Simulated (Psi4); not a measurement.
Single-point calculation, with input and output: AlH3O (charge −1)

- system: AlH3O (AlH2(OH)), charge −1, multiplicity 2
- method: MP2/DZP, UHF (Psi4 1.11)

The geometry is that of the parent species in another charge or spin state. The geometry comes from this level: GFN2-xTB.

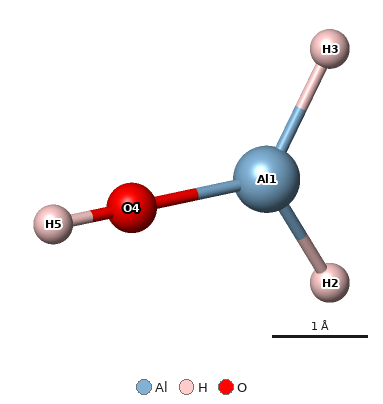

*The structure (ball-and-stick view, seen at a tilt; atoms are numbered from 1 in the order of the input). Sticks mark near contacts.*

### Input (calc.in)
```
memory 1600 MB

molecule {
  -1 2
  Al
  H 1 r2
  H 1 r3 2 a3
  O 1 r4 3 a4 2 d4
  H 4 r5 3 a5 1 d5

  r2 = 1.531694
  r3 = 1.531192
  a3 = 119.97083
  r4 = 1.636213
  a4 = 119.99109
  d4 = -179.99625
  r5 = 0.949073
  a5 = 151.19093
  d5 = -179.26139
  symmetry c1
  no_reorient
  no_com
}

set {
  reference uhf
  freeze_core true
  mp2_type conv
}

e_tot, wfn = energy('mp2/DZP', return_wfn=True)
print_variables()
```

Hardware: 1 thread of AMD EPYC (Zen 5), 176 GiB of memory available, shared host.

Launched with:
```bash
psi4 -n 1 calc.in calc.out
```

### Output
```
Psi4 1.11 release

   => Loading Basis Set <=

    Name: DZP
    Role: ORBITAL
    Keyword: BASIS

         ---------------------------------------------------------
                                   SCF
                              UHF Reference
                        1 Threads,   1525 MiB Core
         ---------------------------------------------------------

  ==> Geometry <==

    Molecular point group: c1
    Full point group: C1

    Geometry (in Angstrom), charge = -1, multiplicity = 2:

       Center              X                  Y                   Z               Mass
    ------------   -----------------  -----------------  -----------------  -----------------
         AL          -0.000164629539     0.512516090154     0.296318406352    26.981538530000
         H           -0.000164629539     0.512516090154     1.828012406352     1.007825032230
         H           -0.000164629539     1.838956862881    -0.468602385174     1.007825032230
         O           -0.000071878648    -0.903941888342    -0.522729680101    15.994914619570
         H            0.005877495029    -1.726363761248    -0.996360788926     1.007825032230

  Running in c1 symmetry.

  Rotational constants: A =      4.75600  B =      0.48696  C =      0.44173 [cm^-1]
  Rotational constants: A = 142581.40476  B =  14598.58588  C =  13242.71732 [MHz]
  Nuclear repulsion =   53.319658214667015

  Charge       = -1
  Multiplicity = 2
  Electrons    = 25
  Nalpha       = 13
  Nbeta        = 12

  ==> Algorithm <==

  SCF Algorithm Type is PK.
  DIIS enabled.
  MOM disabled.
  Fractional occupation disabled.
  Guess Type is SAD.
  Energy threshold   = 1.00e-08
  Density threshold  = 1.00e-08
  Integral threshold = 1.00e-12

  ==> Primary Basis <==

  Basis Set: DZP
    Blend: DZP
    Number of shells: 27
    Number of basis functions: 55
    Number of Cartesian functions: 55
    Spherical Harmonics?: false
    Max angular momentum: 2

  ==> Integral Setup <==

  Using in-core PK algorithm.
   Calculation information:
      Number of atoms:                   5
      Number of AO shells:              27
      Number of primitives:             51
      Number of atomic orbitals:        55
      Number of basis functions:        55

      Integral cutoff                 1.00e-12
      Number of threads:                 1

  Performing in-core PK
  Using 2373140 doubles for integral storage.
  We computed 68783 shell quartets total.
  Whereas there are 71631 unique shell quartets.

  ==> DiskJK: Disk-Based J/K Matrices <==

    J tasked:                  Yes
    K tasked:                  Yes
    wK tasked:                  No
    Memory [MiB]:             1144
    Schwarz Cutoff:          1E-12

  Minimum eigenvalue in the overlap matrix is 5.1667293777E-03.
  Reciprocal condition number of the overlap matrix is 9.4238616114E-04.
    Using symmetric orthogonalization.

  ==> Pre-Iterations <==

  SCF Guess: Superposition of Atomic Densities via on-the-fly atomic UHF (no occupation information).

   -------------------------
    Irrep   Nso     Nmo
   -------------------------
     A         55      55
   -------------------------
    Total      55      55
   -------------------------

  ==> Iterations <==

                        Total Energy        Delta E     RMS |[F,P]|

   @UHF iter SAD:  -317.64248321544312   -3.17642e+02   0.00000e+00
   @UHF iter   1:  -318.38206560318793   -7.39582e-01   9.57289e-03 ADIIS/DIIS
   @UHF iter   2:  -318.45824245177926   -7.61768e-02   6.26703e-03 ADIIS/DIIS
   @UHF iter   3:  -318.50042904485821   -4.21866e-02   5.43500e-04 ADIIS/DIIS
   @UHF iter   4:  -318.50107829906239   -6.49254e-04   1.81311e-04 ADIIS/DIIS
   @UHF iter   5:  -318.50121622843056   -1.37929e-04   7.98563e-05 DIIS
   @UHF iter   6:  -318.50125939957923   -4.31711e-05   3.40903e-05 DIIS
   @UHF iter   7:  -318.50126824129364   -8.84171e-06   8.57301e-06 DIIS
   @UHF iter   8:  -318.50126872839996   -4.87106e-07   2.11016e-06 DIIS
   @UHF iter   9:  -318.50126875365703   -2.52571e-08   7.04942e-07 DIIS
   @UHF iter  10:  -318.50126875637415   -2.71712e-09   2.26749e-07 DIIS
   @UHF iter  11:  -318.50126875664625   -2.72109e-10   7.77407e-08 DIIS
   @UHF iter  12:  -318.50126875668241   -3.61524e-11   2.52797e-08 DIIS
   @UHF iter  13:  -318.50126875668661   -4.20641e-12   5.96859e-09 DIIS
  Energy and wave function converged.

  ==> Post-Iterations <==

   @Spin Contamination Metric:   1.512082416E-02
   @S^2 Expected:                7.500000000E-01
   @S^2 Observed:                7.651208242E-01
   @S   Expected:                5.000000000E-01
   @S   Observed:                5.000000000E-01

    Orbital Energies [Eh]
    ---------------------

    Alpha Occupied:

       1A    -58.191947     2A    -20.306889     3A     -4.612266
       4A     -2.930613     5A     -2.926825     6A     -2.924950
       7A     -1.089736     8A     -0.505878     9A     -0.304236
      10A     -0.295859    11A     -0.290665    12A     -0.177643
      13A      0.059329

    Alpha Virtual:

      14A      0.341593    15A      0.400430    16A      0.451800
      17A      0.457137    18A      0.578641    19A      0.775844
      20A      0.799556    21A      0.846829    22A      0.885237
      23A      0.967331    24A      1.032286    25A      1.037351
      26A      1.151364    27A      1.168841    28A      1.212899
      29A      1.365563    30A      1.437066    31A      1.620199
      32A      1.696348    33A      1.824242    34A      2.151227
      35A      2.190084    36A      2.282498    37A      2.405079
      38A      2.431601    39A      2.458961    40A      2.515422
      41A      2.538378    42A      2.596340    43A      2.970751
      44A      3.077394    45A      3.132231    46A      3.153798
      47A      3.265049    48A      4.114466    49A      4.563183
      50A      5.594256    51A      5.837821    52A      6.197428
      53A      8.300355    54A     45.621715    55A    128.717232

    Beta Occupied:

       1A    -58.189027     2A    -20.303260     3A     -4.608390
       4A     -2.925098     5A     -2.922741     6A     -2.918214
       7A     -1.080172     8A     -0.501011     9A     -0.292070
      10A     -0.276992    11A     -0.276248    12A     -0.191360

    Beta Virtual:

      13A      0.337445    14A      0.367530    15A      0.438434
      16A      0.465054    17A      0.466881    18A      0.599485
      19A      0.806405    20A      0.829232    21A      0.856560
      22A      0.926241    23A      1.004597    24A      1.037407
      25A      1.052555    26A      1.164883    27A      1.172338
      28A      1.216524    29A      1.373579    30A      1.437509
      31A      1.615050    32A      1.688382    33A      1.825101
      34A      2.149500    35A      2.195372    36A      2.291527
      37A      2.407645    38A      2.436024    39A      2.455721
      40A      2.508464    41A      2.536875    42A      2.588977
      43A      2.966452    44A      3.075324    45A      3.136255
      46A      3.154906    47A      3.263596    48A      4.116637
      49A      4.568031    50A      5.608381    51A      5.841682
      52A      6.200266    53A      8.304189    54A     45.623889
      55A    128.719082

    Final Occupation by Irrep:
              A
    DOCC [    12 ]
    SOCC [     1 ]
    NA   [    13 ]
    NB   [    12 ]

  @UHF Final Energy:  -318.50126875668661

   => Energetics <=

    Nuclear Repulsion Energy =             53.3196582146670153
    One-Electron Energy =                -554.6590925211513650
    Two-Electron Energy =                 182.8381655497977363
    Total Energy =                       -318.5012687566866134

  UHF NO Occupations:
  HONO-2 :   11  A 1.9990459
  HONO-1 :   12  A 1.9936142
  HONO-0 :   13  A 1.0000000
  LUNO+0 :   14  A 0.0063858
  LUNO+1 :   15  A 0.0009541
  LUNO+2 :   16  A 0.0002082
  LUNO+3 :   17  A 0.0000176

Computation Completed

Properties will be evaluated at   0.000000,   0.000000,   0.000000 [a0]

Properties computed using the SCF density matrix

 Multipole Moments:

 ------------------------------------------------------------------------------------
     Multipole            Electronic (a.u.)      Nuclear  (a.u.)        Total (a.u.)
 ------------------------------------------------------------------------------------

 L = 1.  Multiply by 2.5417464519 to convert [e a0] to [Debye]
 Dipole X            :         -0.0006956            0.0053536            0.0046580
 Dipole Y            :         -1.5667163            0.1063599           -1.4603564
 Dipole Z            :         -0.9058483            0.0630244           -0.8428239
 Magnitude           :                                                    1.6861241

 ------------------------------------------------------------------------------------

	total time  =          1 seconds =       0.02 minutes
 MINTS: Wrapper to libmints.

   Calculation information:
      Number of threads:                 1
      Number of atoms:                   5
      Number of AO shells:              27
      Number of SO shells:              27
      Number of primitives:             51
      Number of atomic orbitals:        55
      Number of basis functions:        55

      Number of irreps:                  1
      Integral cutoff                 1.00e-12
      Number of functions per irrep: [  55 ]

 OEINTS: Overlap, kinetic, potential, dipole, and quadrupole integrals
         stored in file 35.

      Computing two-electron integrals...done
      Computed 985557 non-zero two-electron integrals.
        Stored in file 33.

  Module OCC Options:
  ----------------------------------------------------------------------------
  ACTIVE                        => (empty)
  BASIS_RELATIVISTIC            => (empty)
  BENCH                         => (empty)
  CACHELEVEL                    => (empty)
  CCL_ENERGY                    => (empty)
  CC_MAXITER                    => (empty)
  CC_TYPE                       => (empty)
  CEPA_OS_SCALE                 => (empty)
  CEPA_SOS_SCALE                => (empty)
  CEPA_SS_SCALE                 => (empty)
  CEPA_TYPE                     => (empty)
  CI_TYPE                       => (empty)
  CUBEPROP_BASIS_FUNCTIONS      => (empty)
  CUBEPROP_FILEPATH             => (empty)
  CUBEPROP_ISOCONTOUR_THRESHOLD => (empty)
  CUBEPROP_ORBITALS             => (empty)
  CUBEPROP_TASKS                => (empty)
  CUBIC_BASIS_TOLERANCE         => (empty)
  CUBIC_BLOCK_MAX_POINTS        => (empty)
  CUBIC_GRID_OVERAGE            => (empty)
  CUBIC_GRID_SPACING            => (empty)
  CUTOFF                        => (empty)
  DDX                           => (empty)
  DEBUG                         => (empty)
  DERTYPE                       => (empty)
  DF_BASIS_CC                   => (empty)
  DIE_IF_NOT_CONVERGED          => (empty)
  DIIS_MAX_VECS                 => (empty)
  DIIS_MIN_VECS                 => (empty)
  DKH_ORDER                     => (empty)
  DOCC                          => (empty)
  DO_DIIS                       => (empty)
  DO_LEVEL_SHIFT                => (empty)
  DO_SCS                        => (empty)
  DO_SOS                        => (empty)
  E3_SCALE                      => (empty)
  EA_POLES                      => (empty)
  EKT_EA                        => (empty)
  EKT_IP                        => (empty)
  EP_EA_POLES                   => (empty)
  EP_IP_POLES                   => (empty)
  EP_MAXITER                    => (empty)
  EXTERNAL_POTENTIAL_SYMMETRY   => (empty)
  E_CONVERGENCE                 => 1e-06           !
  FREEZE_CORE                   => TRUE            !
  FREEZE_CORE_POLICY            => (empty)
  FROZEN_DOCC                   => (empty)
  FROZEN_UOCC                   => (empty)
  INTEGRAL_PACKAGE              => (empty)
  IP_POLES                      => (empty)
  LEVEL_SHIFT                   => (empty)
  LITERAL_CFOUR                 => (empty)
  LS_THC_BASIS_TOLERANCE        => (empty)
  LS_THC_DF                     => (empty)
  LS_THC_PRUNING_SCHEME         => (empty)
  LS_THC_RADIAL_POINTS          => (empty)
  LS_THC_SPHERICAL_POINTS       => (empty)
  LS_THC_S_EPSILON              => (empty)
  LS_THC_WEIGHTS_TOLERANCE      => (empty)
  MAT_NUM_COLUMN_PRINT          => (empty)
  MAX_MOGRAD_CONVERGENCE        => (empty)
  MAX_RADIAL_MOMENT             => (empty)
  MBIS_D_CONVERGENCE            => (empty)
  MBIS_MAXITER                  => (empty)
  MBIS_PRUNING_SCHEME           => (empty)
  MBIS_RADIAL_POINTS            => (empty)
  MBIS_SPHERICAL_POINTS         => (empty)
  MOGRAD_DAMPING                => (empty)
  MOLDEN_WITH_VIRTUAL           => (empty)
  MO_MAXITER                    => (empty)
  MO_READ                       => (empty)
  MO_STEP_MAX                   => (empty)
  MO_WRITE                      => (empty)
  MP2_OS_SCALE                  => (empty)
  MP2_SOS_SCALE                 => (empty)
  MP2_SOS_SCALE2                => (empty)
  MP2_SS_SCALE                  => (empty)
  MP2_TYPE                      => CONV            !
  MP_TYPE                       => (empty)
  NAT_ORBS                      => (empty)
  NUM_FROZEN_DOCC               => (empty)
  NUM_FROZEN_UOCC               => (empty)
  NUM_GPUS                      => (empty)
  OCC_ORBS_PRINT                => (empty)
  OEPROP                        => (empty)
  OPT_METHOD                    => (empty)
  ORBITAL_OPTIMIZER_PACKAGE     => (empty)
  ORB_OPT                       => FALSE           !
  ORB_RESP_SOLVER               => (empty)
  ORTH_TYPE                     => (empty)
  OS_SCALE                      => (empty)
  PARENT_SYMMETRY               => (empty)
  PCG_BETA_TYPE                 => (empty)
  PCG_CONVERGENCE               => (empty)
  PCG_MAXITER                   => (empty)
  PCM                           => (empty)
  PE                            => (empty)
  PRINT                         => (empty)
  PRINT_NOONS                   => (empty)
  PROPERTIES                    => (empty)
  PROPERTIES_ORIGIN             => (empty)
  PUREAM                        => (empty)
  QC_MODULE                     => (empty)
  RAS1                          => (empty)
  RAS2                          => (empty)
  RAS3                          => (empty)
  RAS4                          => (empty)
  RELATIVISTIC                  => (empty)
  RELAXED                       => (empty)
  REMP_A                        => (empty)
  RESTRICTED_DOCC               => (empty)
  RESTRICTED_UOCC               => (empty)
  RMS_MOGRAD_CONVERGENCE        => (empty)
  R_CONVERGENCE                 => (empty)
  SCF_TYPE                      => (empty)
  SCREENING                     => (empty)
  SCS_TYPE                      => (empty)
  SOCC                          => (empty)
  SOS_TYPE                      => (empty)
  SPIN_SCALE_TYPE               => NONE            !
  SS_SCALE                      => (empty)
  SYMMETRIZE                    => (empty)
  TPDM_ABCD_TYPE                => (empty)
  WFN                           => (empty)
  WFN_TYPE                      => OMP2            !
  WRITER_FILE_LABEL             => (empty)
  ZORA_BASIS_TOLERANCE          => (empty)
  ZORA_NR_DEBUG                 => (empty)
  ZORA_PRUNING_SCHEME           => (empty)
  ZORA_RADIAL_POINTS            => (empty)
  ZORA_SPHERICAL_POINTS         => (empty)

 ==============================================================================
 ==============================================================================
 ==============================================================================

                             MP2

 ==============================================================================
 ==============================================================================
 ==============================================================================

	MO spaces per irreps...

	IRREP   FC   AOCC  BOCC  AVIR    BVIR  FV
	==========================================
	   A     6     7     6    42     43     0
	==========================================

	Computing MP2 energy using SCF MOs (Canonical MP2)...
	==============================================================================
	Nuclear Repulsion Energy (a.u.)    :    53.31965821466702
	SCF Energy (a.u.)                  :  -318.50126875668661
	REF Energy (a.u.)                  :  -318.50126875668661
	Alpha-Alpha Contribution (a.u.)    :    -0.03190662220131
	Alpha-Beta Contribution (a.u.)     :    -0.19683334728462
	Beta-Beta Contribution (a.u.)      :    -0.02799735416872
	Scaled_SS Correlation Energy (a.u.):    -0.01996799212335
	Scaled_OS Correlation Energy (a.u.):    -0.23620001674154
	SCS-MP2 Total Energy (a.u.)        :  -318.75743676555146
	SOS-MP2 Total Energy (a.u.)        :  -318.73746877342813
	SCSN-MP2 Total Energy (a.u.)       :  -318.60669975509785
	SCS-MP2-VDW Total Energy (a.u.)    :  -318.78316742939592
	SOS-PI-MP2 Total Energy (a.u.)     :  -318.77683544288510
	MP2 Correlation Energy (a.u.)      :    -0.25673732365465
	MP2 Total Energy (a.u.)            :  -318.75800608034126
	==============================================================================

	total time  =          0 seconds =       0.00 minutes

  Variable Map:
  ----------------------------------------------------------------------------
  "CURRENT CORRELATION ENERGY"           =>      -0.256737323655
  "CURRENT ENERGY"                       =>    -318.758006080341
  "CURRENT REFERENCE ENERGY"             =>    -318.501268756687
  "DD SOLVATION ENERGY"                  =>       0.000000000000
  "HF KINETIC ENERGY"                    =>     318.878691235485
  "HF POTENTIAL ENERGY"                  =>    -637.379959992172
  "HF TOTAL ENERGY"                      =>    -318.501268756687
  "HF VIRIAL RATIO"                      =>       1.998816407339
  "MP2 CORRELATION ENERGY"               =>      -0.256737323655
  "MP2 DOUBLES ENERGY"                   =>      -0.256737323655
  "MP2 OPPOSITE-SPIN CORRELATION ENERGY" =>      -0.196833347285
  "MP2 SAME-SPIN CORRELATION ENERGY"     =>      -0.059903976370
  "MP2 SINGLES ENERGY"                   =>       0.000000000000
  "MP2 TOTAL ENERGY"                     =>    -318.758006080341
  "NUCLEAR REPULSION ENERGY"             =>      53.319658214667
  "ONE-ELECTRON ENERGY"                  =>    -554.659092521151
  "PCM POLARIZATION ENERGY"              =>       0.000000000000
  "PE ENERGY"                            =>       0.000000000000
  "SCF ITERATION ENERGY"                 =>    -318.501268756687
  "SCF ITERATIONS"                       =>      13.000000000000
  "SCF TOTAL ENERGY"                     =>    -318.501268756687
  "SCS(N)-MP2 CORRELATION ENERGY"        =>      -0.105430998411
  "SCS(N)-MP2 TOTAL ENERGY"              =>    -318.606699755098
  "SCS-MP2 CORRELATION ENERGY"           =>      -0.256168008865
  "SCS-MP2 TOTAL ENERGY"                 =>    -318.757436765551
  "SCS-MP2-VDW CORRELATION ENERGY"       =>      -0.281898672709
  "SCS-MP2-VDW TOTAL ENERGY"             =>    -318.783167429396
  "SOS-MP2 CORRELATION ENERGY"           =>      -0.236200016742
  "SOS-MP2 TOTAL ENERGY"                 =>    -318.737468773428
  "SOS-PI-MP2 CORRELATION ENERGY"        =>      -0.275566686198
  "SOS-PI-MP2 TOTAL ENERGY"              =>    -318.776835442885
  "TWO-ELECTRON ENERGY"                  =>     182.838165549798

  Array Variable Map:
  ----------------------------------------------------------------------------
  "CURRENT DIPOLE"                       =>       0.004658038601 ... -0.842823919656 1 by 3
  "SCF DIPOLE"                           =>       0.004658038601 ... -0.842823919656 1 by 3
  "SCF TOTAL ENERGIES"                   =>    -317.642483215443 ... -318.501268756687 1 by 14

    Psi4 run time: 0:00:00.89
```

### Results in brief

| quantity | value |
| --- | --- |
| outcome | converged |
| total energy | −318.758006 hartree |
| SCF energy | −318.501269 hartree |
| MP2 energy | −318.758006 hartree |
| correlation energy | −0.256737 hartree |
| basis functions | 55 |
| ⟨S²⟩ | 0.765 |
| wall time | 1.9 s |
| peak memory | 0.22 GiB |

### Remarks

The record of the run, not the program, notes: unbound anion.
